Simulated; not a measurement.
# Electrostatic potential of 1T-SiTe₂ bilayer

1T-SiTe₂ bilayer between vacuum on both sides (PBE-D4, 18 × 18 k-points in the plane). The curve is the electrostatic potential energy of an electron, averaged over planes parallel to the surface; zero is the Fermi level.

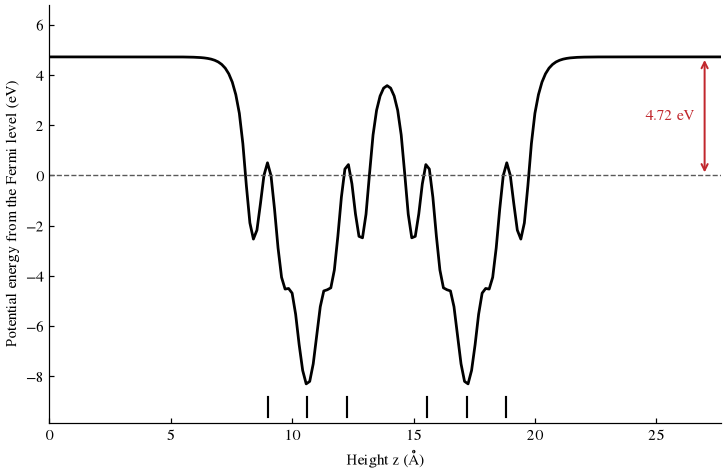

Away from the layers the potential is flat, and its height above the Fermi level is the work function: 4.72 eV on both faces. The ticks at the foot mark the six atomic layers, 9.8 Å from the first to the last. Near the atoms the curve depends on how their cores are smoothed; only its flat parts count here. Whether such a sheet can be made isn't tested here.

Unless a measurement is named, the values are calculated.

Measured cost: 37 s on 4 threads of Intel Xeon Platinum 8259CL at 2.50GHz (Skylake/Cascade Lake), shared host (SCF, bands and DOS, PBE-D4, SiTe2, 6 atoms, k-mesh 18×18×1, cutoff 420 eV).
